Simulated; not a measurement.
# The band structure of 1T-MgF₂ bilayer

1T-MgF₂ bilayer; a = 3.108 Å in the plane. These bands were computed with PBE (a plane-wave cutoff of 420 eV and 18 × 18 × 1 k-points). Zero is the top of the valence band.

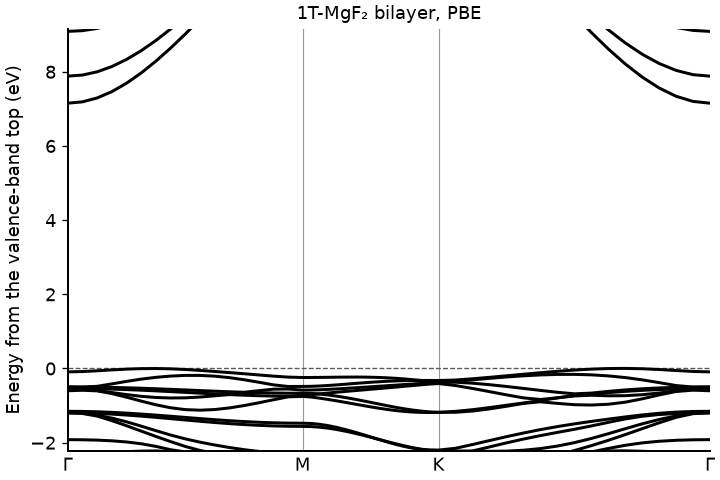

Along this path the valence-band top lies between Γ and K (about 31 % of the way from Γ) and the conduction-band bottom at Γ. The gap between them is 7.15 eV and indirect; the smallest vertical gap is 7.24 eV, at Γ. Another maximum, between Γ and M (about 37 % of the way from Γ), lies only 3 meV lower. Gaps from PBE tend to fall short of measured ones, often by a third or more.

Cost of the run (SCF, bands and DOS, PBE-D4, MgF2, 6 atoms, k-mesh 18×18×1, cutoff 420 eV): 1.8 min of wall time on 2 threads of Arm Neoverse N1, shared host.
